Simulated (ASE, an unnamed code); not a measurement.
## Twisted Zr2CO2 MXene alternating trilayer, 27.80° (585 atoms): a reference run and its variants

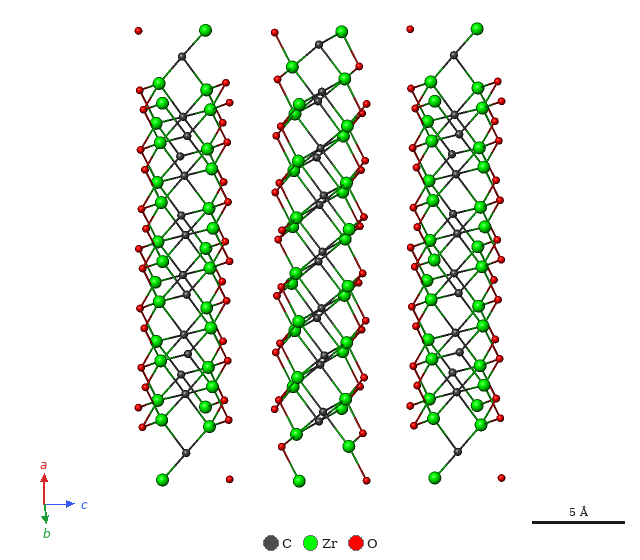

The cell (carbon dark grey, zirconium green, oxygen red). Drawn is a slice 6 Å thick, seen along the normal of the ac plane. Bonds to atoms that aren't drawn are left out.

The cell holds 585 atoms: 117 C, 234 Zr and 234 O. Cell: a = 20.671 Å, b = 20.671 Å, c = 31.490 Å, α = 90.0°, β = 90.0°, γ = 120.0°. It derives from Zr2CO2 (Zr2CO2 MXene). Zr2CO2 MXene (a = 3.31 Å) under Zr2CO2 MXene (a = 3.31 Å), alternating trilayer, commensurate cell of 39 unit cells a layer, twist 27.80 deg; facing planes 2.88, 2.81 Å apart; 12 Å of vacuum; layers as built, displaced by a Gaussian of 0.01 Å. Regions: layer 1, 195 atoms (39 C, 78 Zr and 78 O); layer 2, 195 atoms (39 C, 78 Zr and 78 O); layer 3, 195 atoms (39 C, 78 Zr and 78 O). Vacuum lies along c.

Geometry: as built.

Reference run: Kohn-Sham DFT, PBE+D4, PAW (set soft_2), plane waves (unnamed code), cutoff 420 eV, k-mesh 3×3×1, gaussian smearing of 0.05 eV.

| Property | Result |
| --- | --- |
| r.m.s. force component | 0.3192 eV/Å |
| gap (highest filled to lowest empty level) | 1.005 eV |
| SCF cycles | 13 |
| time | 5.3 min on 1 × NVIDIA GB200 with 32 threads of Arm Neoverse V2, shared host |

**Question.** The same geometry is run again with each of these changes. How far do the results move, and how long does each run take?
- support functions high
- Γ point alone
- support functions medium
- cutoff 500 eV
- functional r2SCAN+D4 (500 eV)

Differences are against the plane-wave reference (Kohn-Sham DFT, PBE+D4, PAW (set soft_2), plane waves), whose r.m.s. force component is 0.319 eV/Å. Energies are set beside the reference only for runs with its functional, potentials and electron count. Times are for 1 × NVIDIA GB200 with 32 threads of Arm Neoverse V2, shared host. The reference's time includes the DOS and grids, which some other runs skip.

```
                          run  Δ force, r.m.s. (meV/Å)  share of r.m.s. force (%)  Δ energy (meV/atom)  Δ gap (eV)  cycles     time  host memory (GiB)
                    reference                        -                          -                    -           -      13  5.3 min                 16
       support functions high                     1.18                      0.370                -3.85     -1.0e-4      21  3.4 min                8.4
                Γ point alone                     1.72                      0.539                0.389      0.0361      13     23 s                8.5
     support functions medium                     1.01                      0.318                -3.69           0      19  1.9 min                3.6
                cutoff 500 eV                    0.662                      0.207                -2.77     -1.0e-4      13    6 min                 20
functional r2SCAN+D4 (500 eV)                      113                       35.3                    -       0.276      12  6.4 min                 20
```

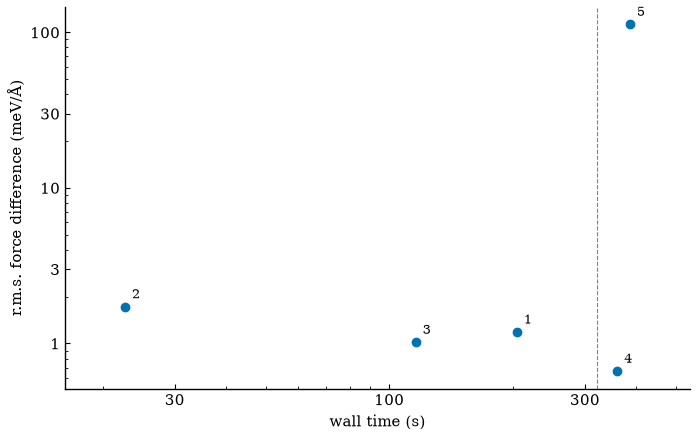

Force difference from the reference against wall time; the dashed line marks the reference's time. Points: 1 support functions high; 2 Γ point alone; 3 support functions medium; 4 cutoff 500 eV; 5 functional r2SCAN+D4 (500 eV).

The change to functional r2SCAN+D4 (500 eV) moves the forces by 113 meV/Å r.m.s. (35 %). Among numerical settings the force difference runs from 0.66 meV/Å (cutoff 500 eV) to 1.7 meV/Å (Γ point alone). In energy the support functions at preset levels lie below plane waves at 420 eV. Their grid holds more waves than that cutoff, so part of the difference is likely the reference's own basis error. 

[Logs are printed without paths, hosts, clocks, repeated set-up lines and the standing remarks that a program may print on its own settings, such as how far it seeks lower states.]

[Hosts, paths, dates, database ids (printed as entryN), source tags and the programs' standing remarks are cut or masked in the printed files.]
